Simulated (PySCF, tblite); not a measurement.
# CH8NO+, a complex of two parts as drawn: NMR shifts, interaction energy, spin-spin couplings and core binding energies

Wanted: the NMR shifts, interaction energy, spin-spin couplings and core binding energies for `C[OH2+]` with `N`.

Computed with tblite 0.8.0 and PySCF 2.14.0; each step states its level. No surroundings beyond the atoms listed, unless a continuum is named. Atoms count from 0, parts from 1.

### Step 1. Starting point

11 atoms, charge 1, multiplicity 1; geometry: rigid parts in contact. Parts: 1 = atoms 0–6, `C[OH2+]`, charge 1; 2 = atoms 7–10, `N`, charge 0.

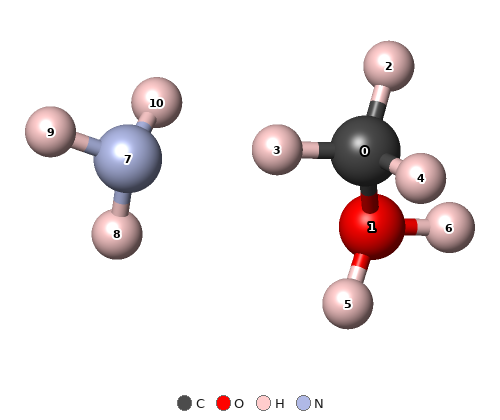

The starting geometry (carbon dark grey, oxygen red, hydrogen pink, nitrogen light blue), atoms numbered.

### Step 2. Bringing the parts together with GFN2-xTB

The job: settings as JSON, then the geometry in Å.

```
{"job": {"kind": "dock", "xc": "GFN2-xTB", "basis": "xTB"}, "charge": 1, "multiplicity": 1, "parts": [{"atoms": "0-6", "charge": 1, "multiplicity": 1}, {"atoms": "7-10", "charge": 0, "multiplicity": 1}]}
C     -0.584432     0.014987     0.016261
O      0.841026    -0.009937    -0.312377
H     -1.002482     0.931070    -0.397789
H     -1.050879    -0.839177    -0.472074
H     -0.753987    -0.024604     1.091388
H      1.253522    -0.843113     0.003878
H      1.297233     0.770775     0.070714
N     -0.555539    -1.682177    -2.374890
H      0.357715    -2.118234    -2.408668
H     -1.190326    -2.258536    -2.913676
H     -0.484897    -0.784982    -2.839091
```

With the program's defaults for keys left out, this is: GFN2-xTB search for minima from random contacts, gas phase.

On the command line:

```
$ OMP_NUM_THREADS=1 python cluster_run.py task.json out
```

This one command runs all jobs of the session in turn.

Log:

```text
step      E/eV     max force
  0    -345.52640    0.416
  1    -345.53246    0.235
  2    -345.53963    0.231
  3    -345.54447    0.241
  4    -345.54791    0.232
  5    -345.55128    0.265
  6    -345.55688    0.316
  7    -345.56735    0.349
  8    -345.57837    0.388
  9    -345.58540    0.343
 10    -345.59556    0.230
 11    -345.60249    0.273
 12    -345.61102    0.335
 13    -345.61754    0.450
 14    -345.62510    0.257
 15    -345.63088    0.264
 16    -345.63721    0.191
 17    -345.64285    0.206
 18    -345.64811    0.151
 19    -345.64839    0.317
 20    -345.65187    0.257
 21    -345.65318    0.156
 22    -345.65539    0.177
 23    -345.65780    0.231
 24    -345.65949    0.219
 25    -345.66403    0.182
 26    -345.67057    0.269
 27    -345.68079    0.396
 28    -345.69486    0.560
 29    -345.71104    0.629
 30    -345.71316    0.884
 31    -345.74270    0.465
 32    -345.75443    0.346
 33    -345.76753    0.392
 34    -345.78032    0.594
 35    -345.79009    0.376
 36    -345.81232    0.449
 37    -345.84880    0.579
 38    -345.89023    0.625
 39    -345.92202    0.620
 40    -345.96194    0.606
 41    -345.99142    0.991
 42    -346.06646    0.804
 43    -346.12608    0.934
 44    -346.17178    1.392
 45    -346.25710    1.461
 46    -346.39797    1.279
 47    -346.55785    1.244
 48    -346.62602    1.741
 49    -346.71584    1.028
 50    -346.75088    0.862
 51    -346.81507    0.682
 52    -346.85886    0.599
 53    -346.87912    0.477
 54    -346.89665    0.368
 55    -346.91931    0.403
 56    -346.93862    0.481
 57    -346.96332    0.570
 58    -346.98676    0.543
 59    -347.00538    0.451
 60    -347.01718    0.375
 61    -347.02531    0.216
 62    -347.03182    0.479
 63    -347.04075    0.371
 64    -347.04996    0.255
 65    -347.05900    0.302
 66    -347.06224    0.188
 67    -347.06606    0.127
 68    -347.06911    0.112
 69    -347.07070    0.110
 70    -347.07312    0.108
 71    -347.07557    0.168
 72    -347.07894    0.207
 73    -347.08347    0.239
 74    -347.08876    0.200
 75    -347.09400    0.215
 76    -347.09803    0.200
 77    -347.10112    0.188
 78    -347.10330    0.124
 79    -347.10569    0.123
 80    -347.10689    0.078
 81    -347.10771    0.083
 82    -347.10853    0.076
 83    -347.10942    0.078
 84    -347.11025    0.070
 85    -347.11104    0.066
 86    -347.11179    0.082
 87    -347.11235    0.061
 88    -347.11272    0.040
 89    -347.11297    0.048
 90    -347.11316    0.048
 91    -347.11332    0.041
 92    -347.11346    0.037
 93    -347.11362    0.038
 94    -347.11382    0.039
 95    -347.11406    0.045
 96    -347.11425    0.033
 97    -347.11435    0.015
 98    -347.11438    0.017
 99    -347.11440    0.015
100    -347.11441    0.009

distinct minima (kcal/mol above the one taken): 0.00
binding energy -46.001 kcal/mol
```

The steps of the relaxation:

| step | energy from step 0 (eV) | largest force (eV/Å) |
| --- | --- | --- |
| 0 | 0.0000 | 0.4156 |
| 4 | -0.0215 | 0.2323 |
| 8 | -0.0520 | 0.3873 |
| 12 | -0.0846 | 0.3350 |
| 16 | -0.1108 | 0.1917 |
| 20 | -0.1255 | 0.2564 |
| 24 | -0.1331 | 0.2190 |
| 28 | -0.1685 | 0.5602 |
| 32 | -0.2280 | 0.3460 |
| 36 | -0.2859 | 0.4491 |
| 40 | -0.4355 | 0.6054 |
| 44 | -0.6454 | 1.3922 |
| 48 | -1.0996 | 1.7405 |
| 52 | -1.3325 | 0.5994 |
| 56 | -1.4122 | 0.4814 |
| 60 | -1.4908 | 0.3755 |
| 64 | -1.5236 | 0.2551 |
| 68 | -1.5427 | 0.1122 |
| 72 | -1.5525 | 0.2068 |
| 76 | -1.5716 | 0.2007 |
| 80 | -1.5805 | 0.0782 |
| 84 | -1.5838 | 0.0696 |
| 88 | -1.5863 | 0.0393 |
| 92 | -1.5871 | 0.0375 |
| 96 | -1.5879 | 0.0325 |
| 100 | -1.5880 | 0.0088 |

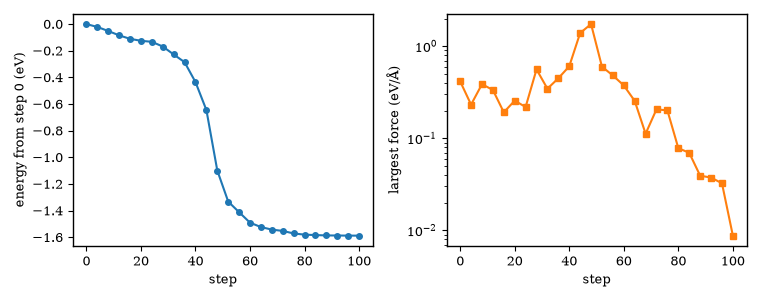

Energy and largest force along the relaxation.

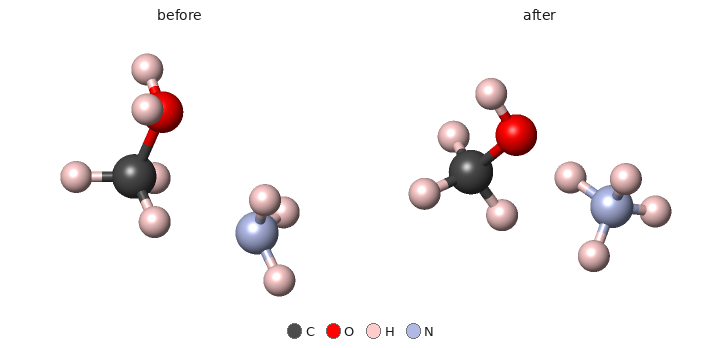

The geometry before (left) and after (right).

Distances of close pairs at the start and the end, largest changes first:

| bond | before (Å) | after (Å) | change (Å) |
| --- | --- | --- | --- |
| H5–N7 | 3.104 | 1.090 | -2.014 |
| O1–H5 | 0.982 | 1.530 | +0.548 |
| C0–O1 | 1.463 | 1.430 | -0.033 |
| O1–H6 | 0.982 | 0.965 | -0.017 |
| N7–H10 | 1.013 | 1.024 | +0.011 |
| N7–H8 | 1.013 | 1.023 | +0.011 |
| N7–H9 | 1.013 | 1.023 | +0.011 |
| C0–H4 | 1.089 | 1.091 | +0.002 |

Bonds of the start that broke: O1–H5.

Bonds that formed: H5–N7.

Contacts between the parts in the structure taken on (a selection, picked against the atoms' radii; other short pairs can be missing):

| atoms | distance (Å) | kind (by distance and angle) | angle (°) |
| --- | --- | --- | --- |
| H5···N7 | 1.09 | bonding distance | – |

### Step 3. Geometry optimisation at PBE0-D3(BJ)/def2-SVPD

The job: settings as JSON, then the geometry in Å.

```
{"job": {"xc": "PBE0", "basis": "def2-SVPD", "d3": "d3bj", "grid": 2, "kind": "geom", "shake": 0.01}, "charge": 1, "multiplicity": 1, "parts": [{"atoms": "0-6", "charge": 1, "multiplicity": 1}, {"atoms": "7-10", "charge": 0, "multiplicity": 1}]}
C     -0.708548     0.411352     0.274473
O      0.404372    -0.055164    -0.446050
H     -0.553934     1.430440     0.656143
H     -1.518363     0.495991    -0.442298
H     -0.994523    -0.241960     1.078071
H      0.201710    -1.093283    -1.542992
H      1.183163    -0.030543     0.145652
N      0.082605    -1.783825    -2.377323
H      0.930439    -2.306595    -2.512065
H     -0.696789    -2.443280    -2.154908
H     -0.170492    -1.255562    -3.204729
```

Log:

```text
step   0  E = -172.34613609  max force = 0.029201
step   1  E = -172.34912474  max force = 0.005805
step   2  E = -172.34920311  max force = 0.004613
step   3  E = -172.34927835  max force = 0.001270
step   4  E = -172.34929824  max force = 0.000814
step   5  E = -172.34931136  max force = 0.000283
optimisation converged
```

Wall time 18 s (1 thread of AMD EPYC 9R45, shared host); peak memory 0.56 GiB.

Along the way:

| step | energy from step 0 (eV) | largest force component (eV/Å) |
| --- | --- | --- |
| 0 | 0.0000 | 1.5016 |
| 1 | -0.0813 | 0.2985 |
| 2 | -0.0835 | 0.2372 |
| 3 | -0.0855 | 0.0653 |
| 4 | -0.0860 | 0.0419 |
| 5 | -0.0864 | 0.0146 |

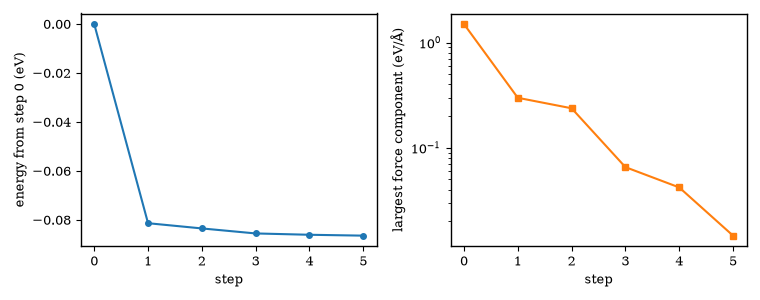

Energy and force, step by step.

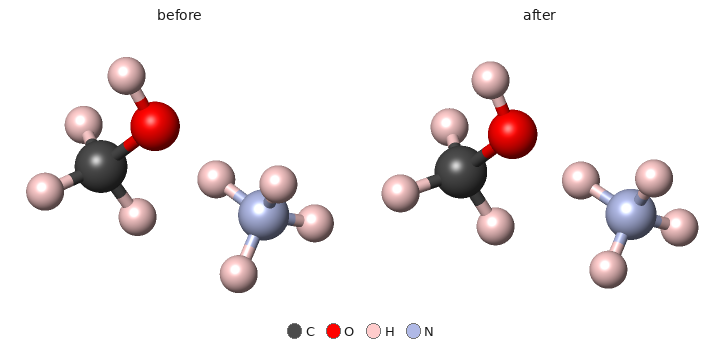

The geometry before (left) and after (right).

Distances of close pairs at the start and the end, largest changes first:

| bond | before (Å) | after (Å) | change (Å) |
| --- | --- | --- | --- |
| C0–O1 | 1.405 | 1.432 | +0.026 |
| C0–H4 | 1.074 | 1.098 | +0.024 |
| N7–H9 | 1.045 | 1.023 | -0.022 |
| N7–H8 | 1.005 | 1.023 | +0.018 |
| O1–H6 | 0.978 | 0.962 | -0.016 |
| C0–H3 | 1.085 | 1.096 | +0.011 |
| N7–H10 | 1.014 | 1.023 | +0.009 |
| C0–H2 | 1.099 | 1.097 | -0.002 |

The end geometry stands in the next job.

| at the end point | value |
| --- | --- |
| point group (found at 0.08 Å tolerance) | C1 |
| rotational constants (GHz, main isotopes) | 32.467, 4.107, 3.814 |

Contacts at the end point (a selection, picked against the atoms' radii; other short pairs can be missing):

| atoms | distance (Å) | kind (by distance and angle) | angle (°) |
| --- | --- | --- | --- |
| H5···N7 | 1.09 | bonding distance | – |

Against the parts relaxed at this level the binding energy is -51.97 kcal/mol, without counterpoise. A hydrogen has moved between the parts, so this holds the energy of that transfer.

### Step 4. NMR shieldings: PBE0/pcSseg-2

The job: settings as JSON, then the geometry in Å.

```
{"job": {"kind": "nmr", "xc": "PBE0", "basis": "pcSseg-2"}, "charge": 1, "multiplicity": 1, "parts": [{"atoms": "0-6", "charge": 1, "multiplicity": 1}, {"atoms": "7-10", "charge": 0, "multiplicity": 1}]}
C     -0.776571     0.398364     0.332952
O      0.339518    -0.173539    -0.357502
H     -0.553961     1.430737     0.629661
H     -1.620886     0.408487    -0.365553
H     -1.036862    -0.200832     1.215620
H      0.223337    -1.101711    -1.546767
H      1.152611    -0.052750     0.142495
N      0.119452    -1.746473    -2.418642
H      1.026219    -2.148711    -2.668760
H     -0.532178    -2.508979    -2.219754
H     -0.231161    -1.210069    -3.216216
```

Method: GIAO PBE0/pcSseg-2 NMR shielding, non-relativistic, gas phase.

Log:

```text
coarse grid: 8200 points
cycle   1  E = -172.4935633014  dE =  2.575e-01  |g| = 5.158e-01  |ddm| = 1.825e+00
cycle   2  E = -172.4518376193  dE =  4.173e-02  |g| = 7.139e-01  |ddm| = 5.448e-01
cycle   3  E = -172.5392168346  dE = -8.738e-02  |g| = 6.025e-02  |ddm| = 3.442e-01
cycle   4  E = -172.5398244545  dE = -6.076e-04  |g| = 1.866e-02  |ddm| = 3.104e-02
cycle   5  E = -172.5398936392  dE = -6.918e-05  |g| = 4.862e-03  |ddm| = 1.086e-02
cycle   6  E = -172.5398982428  dE = -4.604e-06  |g| = 5.716e-04  |ddm| = 2.139e-03
final grid: 76384 points
cycle   7  E = -172.5341482713  dE = -8.248e-05  |g| = 8.520e-03  |ddm| = 2.079e-02
cycle   8  E = -172.5341404648  dE =  7.806e-06  |g| = 1.086e-02  |ddm| = 7.735e-03
cycle   9  E = -172.5341624274  dE = -2.196e-05  |g| = 1.016e-03  |ddm| = 4.392e-03
cycle  10  E = -172.5341626046  dE = -1.773e-07  |g| = 2.744e-04  |ddm| = 5.912e-04
cycle  11  E = -172.5341626171  dE = -1.247e-08  |g| = 4.776e-05  |ddm| = 1.241e-04
cycle  12  E = -172.5341626175  dE = -3.866e-10  |g| = 1.680e-05  |ddm| = 2.759e-05
converged SCF energy = -172.5341626175

GIAO shielding tensors (ppm)
atom      isotropic    diamagn.    paramagn.     s11        s22        s33       span
  0 C      128.068     240.560    -112.492     94.221    105.572    184.410     90.189
  1 O      308.995     391.272     -82.276    271.945    282.840    372.201    100.256
  2 H       27.228      28.750      -1.522     23.512     25.130     33.041      9.529
  3 H       27.703      29.675      -1.972     24.369     25.981     32.758      8.389
  4 H       27.359      29.029      -1.670     23.534     25.324     33.219      9.684
  5 H       16.704      24.732      -8.029      2.779      3.325     44.007     41.228
  6 H       29.253      32.370      -3.117     19.650     25.717     42.392     22.742
  7 N      231.502     309.512     -78.010    226.907    231.044    236.554      9.647
  8 H       27.647      24.978       2.669     22.124     22.791     38.025     15.900
  9 H       27.598      26.025       1.574     21.912     23.149     37.733     15.821
 10 H       27.540      25.652       1.889     21.823     23.052     37.746     15.923

== part 1 alone, relaxed ==
coarse grid: 5272 points
cycle   1  E = -115.9246232449  dE =  3.582e-01  |g| = 3.112e-01  |ddm| = 1.469e+00
cycle   2  E = -115.9316291589  dE = -7.006e-03  |g| = 2.672e-01  |ddm| = 2.431e-01
cycle   3  E = -115.9417085614  dE = -1.008e-02  |g| = 7.528e-02  |ddm| = 1.138e-01
cycle   4  E = -115.9426989392  dE = -9.904e-04  |g| = 6.893e-03  |ddm| = 2.952e-02
cycle   5  E = -115.9427069933  dE = -8.054e-06  |g| = 8.279e-04  |ddm| = 3.847e-03
final grid: 49280 points
cycle   6  E = -115.9389143638  dE = -6.001e-05  |g| = 6.334e-03  |ddm| = 1.749e-02
cycle   7  E = -115.9389117658  dE =  2.598e-06  |g| = 7.473e-03  |ddm| = 5.813e-03
cycle   8  E = -115.9389225754  dE = -1.081e-05  |g| = 7.847e-04  |ddm| = 3.042e-03
cycle   9  E = -115.9389226723  dE = -9.689e-08  |g| = 2.270e-04  |ddm| = 3.920e-04
cycle  10  E = -115.9389226819  dE = -9.691e-09  |g| = 2.297e-05  |ddm| = 1.014e-04
cycle  11  E = -115.9389226820  dE = -8.518e-11  |g| = 2.194e-06  |ddm| = 1.062e-05
converged SCF energy = -115.9389226820

GIAO shielding tensors (ppm)
atom      isotropic    diamagn.    paramagn.     s11        s22        s33       span
  0 C      108.216     243.282    -135.066     66.290     73.437    184.921    118.631
  1 O      309.329     382.720     -73.391    267.260    300.816    359.911     92.652
  2 H       26.134      27.474      -1.340     23.381     24.013     31.008      7.627
  3 H       26.133      27.466      -1.333     23.377     24.016     31.005      7.628
  4 H       26.234      27.989      -1.754     23.152     24.271     31.280      8.128
  5 H       25.621      26.690      -1.069     16.705     20.366     39.791     23.086
  6 H       25.621      26.696      -1.075     16.698     20.373     39.791     23.093

== part 2 alone, relaxed ==
coarse grid: 2928 points
cycle   1  E = -56.4856171647  dE = -9.861e-02  |g| = 3.738e-01  |ddm| = 1.072e+00
cycle   2  E = -56.4620320732  dE =  2.359e-02  |g| = 5.060e-01  |ddm| = 5.354e-01
cycle   3  E = -56.5164536391  dE = -5.442e-02  |g| = 1.744e-02  |ddm| = 2.975e-01
cycle   4  E = -56.5165077432  dE = -5.410e-05  |g| = 3.060e-03  |ddm| = 1.551e-02
cycle   5  E = -56.5165093550  dE = -1.612e-06  |g| = 2.698e-04  |ddm| = 2.094e-03
final grid: 27112 points
cycle   6  E = -56.5163898069  dE = -1.725e-05  |g| = 5.477e-03  |ddm| = 7.873e-03
cycle   7  E = -56.5163848808  dE =  4.926e-06  |g| = 7.414e-03  |ddm| = 5.762e-03
cycle   8  E = -56.5163958931  dE = -1.101e-05  |g| = 1.216e-04  |ddm| = 3.525e-03
cycle   9  E = -56.5163958957  dE = -2.612e-09  |g| = 3.194e-05  |ddm| = 9.633e-05
cycle  10  E = -56.5163958960  dE = -2.427e-10  |g| = 3.139e-06  |ddm| = 4.746e-05
converged SCF energy = -56.5163958960

GIAO shielding tensors (ppm)
atom      isotropic    diamagn.    paramagn.     s11        s22        s33       span
  0 N      262.497     315.193     -52.696    229.861    278.814    278.816     48.955
  1 H       31.485      31.340       0.146     25.803     26.584     42.069     16.265
  2 H       31.485      31.347       0.138     25.803     26.585     42.069     16.265
  3 H       31.485      31.344       0.141     25.803     26.585     42.068     16.265
```

Run time: 15 s. Hardware: 1 thread of AMD EPYC 9R45, shared host; peak memory 0.77 GiB.

No reference compound was run at this level, so shieldings alone are listed. Each atom is listed at this fixed geometry, with no averaging over motion; a spectrum would average atoms that exchange fast.

| atoms | σ (ppm) |
| --- | --- |
| C0 | 128.1 |
| H5 | 16.70 |
| H2 | 27.23 |
| H4 | 27.36 |
| H10 | 27.54 |
| H9 | 27.60 |
| H8 | 27.65 |
| H3 | 27.70 |
| H6 | 29.25 |
| O1 | 309.0 |
| N7 | 231.5 |

Charges from the same density, by scheme (e):

| atoms | Mulliken | IAO | Hirshfeld | ESP fit |
| --- | --- | --- | --- | --- |
| C0 | 0.16 | -0.22 | -0.02 | -0.05 |
| O1 | -0.47 | -0.53 | -0.15 | -0.65 |
| N7 | -0.05 | -0.52 | -0.05 | -0.85 |

Mulliken charges:

| atom | value (e) |
| --- | --- |
| C0 | 0.16 |
| O1 | -0.47 |
| H2 | 0.07 |
| H3 | 0.04 |
| H4 | 0.08 |
| H5 | 0.23 |
| H6 | 0.27 |
| N7 | -0.05 |
| H8 | 0.23 |
| H9 | 0.23 |
| H10 | 0.23 |

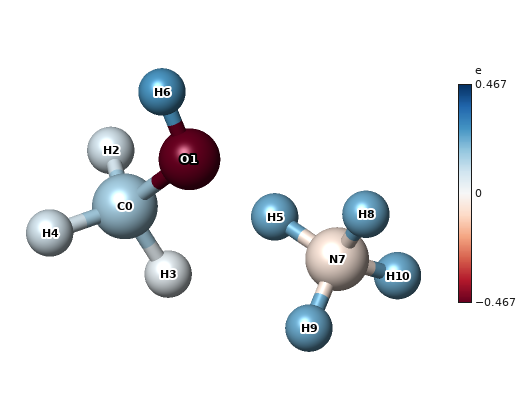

Mulliken charges, as colours on the atoms.

Mayer bond orders: C0–O1 0.83.

[end of part 1 of 3]
